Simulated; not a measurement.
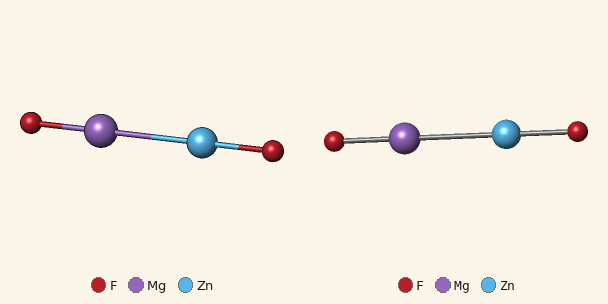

Two views of one molecule.

Computed geometry: PBE0-D4/def2-TZVP optimisation. No frequency run is at hand to confirm it as a minimum.

**Give the formula.**

MgZnF2, 4 atoms: 1 magnesium, 1 zinc and 2 fluorine.

**How many atoms are distinct by symmetry?**

4: 1 F, 1 Mg, 1 Zn, 1 F.

**Give a SMILES string for it.**

[F][Mg][Zn][F]

**Count the bonded pairs by element.**

1 F–Mg, 1 Mg–Zn, 1 F–Zn.

**Give the symmetry (Schoenflies symbol).**

C∞v.

More results for the same structure follow; atom numbers are the same in all pictures, views and colours differ.

**Geometry**

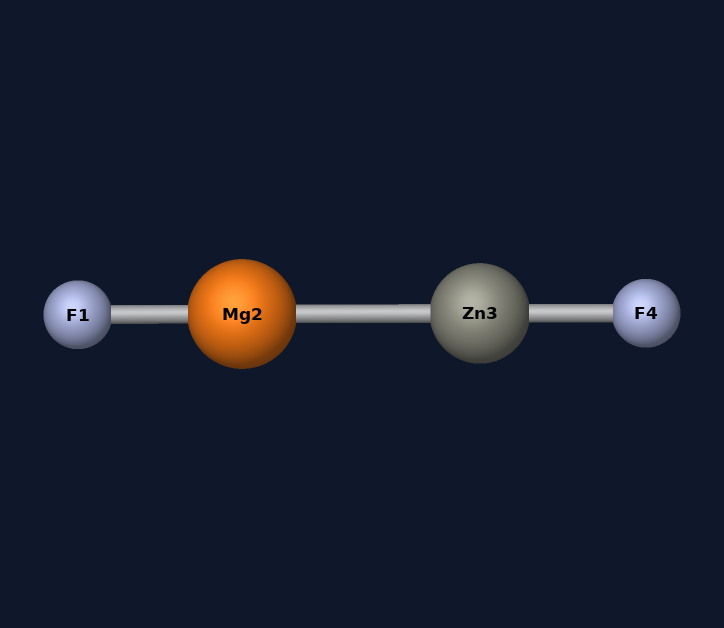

Numbered structure. No frequency run is at hand to confirm it as a minimum.

List the bonds and their lengths.

```
   bond  length (Å)
 F1–Mg2       1.754
Mg2–Zn3       2.541
 Zn3–F4       1.776
```

**Dipole moment**

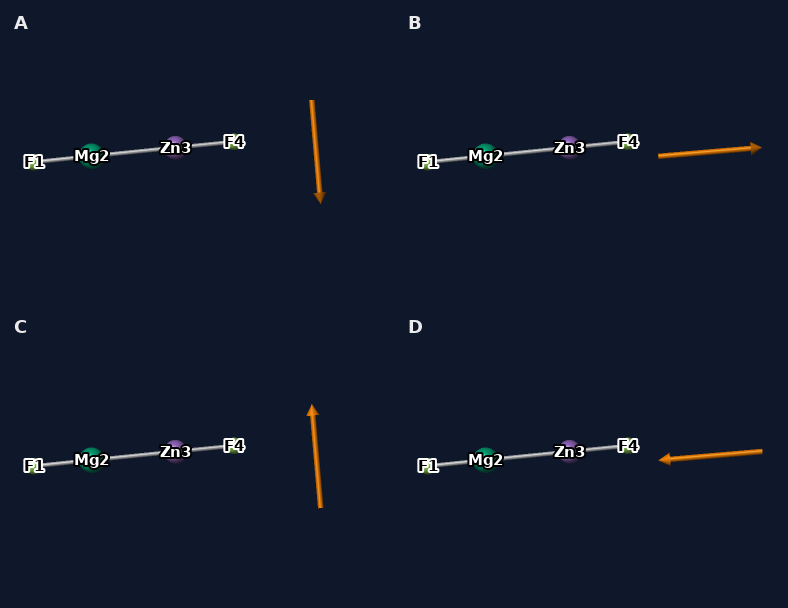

The same molecule four times, each with an arrow. No frequency run is at hand to confirm it as a minimum. Level of theory: RKS PBE0-D4/def2-TZVP.

**Which arrow points along the dipole moment, from the negative to the positive end?**

D. The dipole moment is 1.07 D; it points from the side of F4 to the side of F1 (the outermost atoms at the two ends).

**Electronic properties**

No frequency run is at hand to confirm it as a minimum. Method: RKS PBE0-D4/def2-TZVPP.

Predict the main results.

- HOMO energy (Kohn–Sham orbital): −7.89 eV
- LUMO energy (Kohn–Sham orbital): −1.80 eV
- HOMO–LUMO gap: 6.08 eV

**Charges**

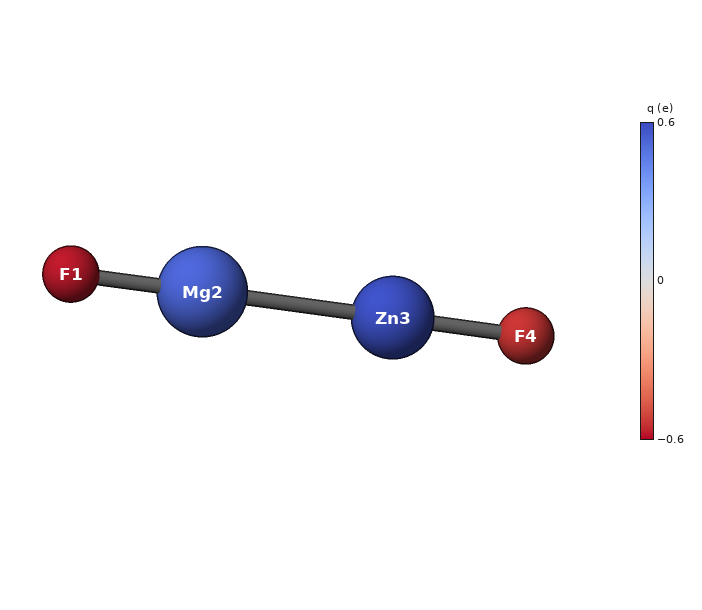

Atoms are coloured by their Mulliken charges. No frequency run is at hand to confirm it as a minimum. Level of theory: RKS PBE0-D4/def2-TZVP.

List the Mulliken charges.

```json
{"atom": "F1", "value (e)": "−0.57"}
{"atom": "Mg2", "value (e)": "0.53"}
{"atom": "Zn3", "value (e)": "0.58"}
{"atom": "F4", "value (e)": "−0.54"}
```

Mulliken values depend strongly on the basis set and can even reverse the polarity of a bond.

Wall time of the runs with 4 atoms in the input: PBE0-D4/def2-TZVPP, 2.4 s; PBE0-D4/def2-TZVP relaxation, 22 s. They ran on 2 threads of Intel Xeon Platinum 8375C. Launch command: `dft run in.yaml --threads 2 --pin off --events-out ev --progress --plain --max-ram 4352MiB`. This isn't a like-for-like benchmark. The hosts were shared, and the program was a development build.
